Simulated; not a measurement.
# How bonds meet in amorphous GeSe₃

Amorphous GeSe₃ at 4.57 g/cm³. 80 atoms were held at 1500 K for 1.05 ps with the machine-learned potential MACE-MP-0b2 and cooled to 300 K within 4 ps, a quench that leaves the atoms little time to order. After that cell and atoms were relaxed with PBE+D3(BJ), which took the density from 4.30 to 4.57 g/cm³.

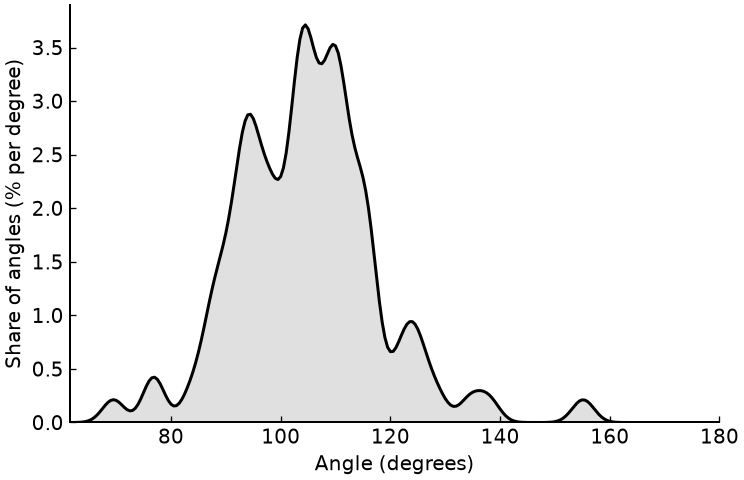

The Se–Ge–Se angles average 104.7° with a standard deviation of 13.2°; 12 of the 20 Ge atoms have four neighbours, 7 three and 1 two, counted to 2.9 Å. The curve is smoothed by 2°.

Unless a measurement is named, the values are calculated.

Run time: 28 min on 4 threads of Arm Neoverse V2, shared host (cell relaxation, PBE+D3(BJ), GeSe3, 80 atoms, k-mesh 1×1×1, cutoff 420 eV).
